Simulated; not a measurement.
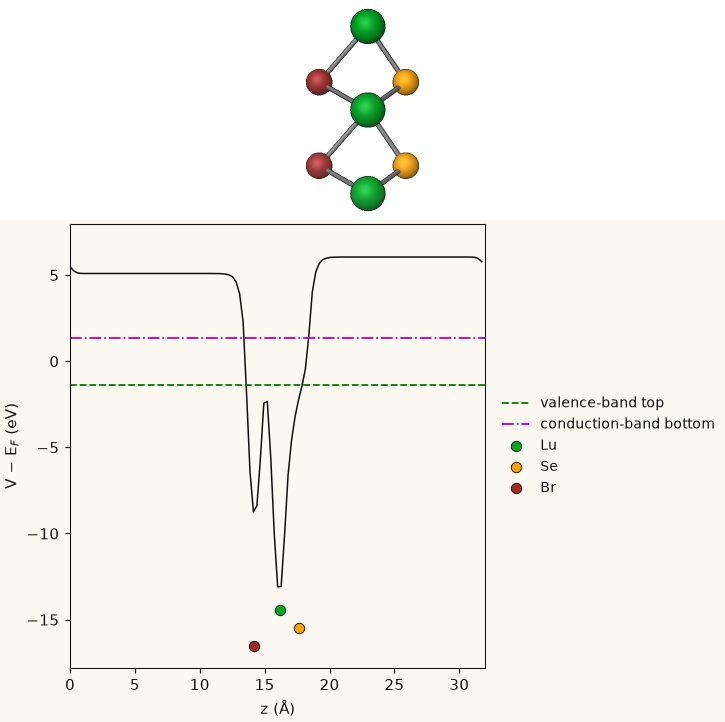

Plane-averaged electrostatic potential energy of an electron across the slab; circles at the bottom mark the heights of the atoms. The structure is drawn too.

Calculation on LuSeBr (slab), 3 atoms in the cell, 1H type.

Level of theory: DFT r2SCAN, scalar-relativistic, plane waves, PAW, no spin polarisation, 9×9×1 k mesh, 500 eV cutoff, Gaussian smearing of 0.02 eV.

### What are the ionisation potential and the electron affinity of the slab?

From the vacuum level at the right face the ionisation potential is 7.41 eV and the electron affinity 4.68 eV; at the left face they are 6.46 and 3.73 eV. The slab's gap, their difference before rounding, is 2.73 eV.

### How thick are slab and vacuum?

The outermost atoms are 3.5 Å apart, which leaves 28.5 Å of vacuum in a cell 32.0 Å high.

Spin-orbit coupling is left out, which matters for Lu.

Cost: the r2SCAN single point behind this (3 atoms in its input) took 23 s on 2 threads of Intel Xeon Platinum 8488C (Sapphire Rapids), with a peak memory of 1.5 GiB. The host was shared, so the time is rough. The program was a development build.
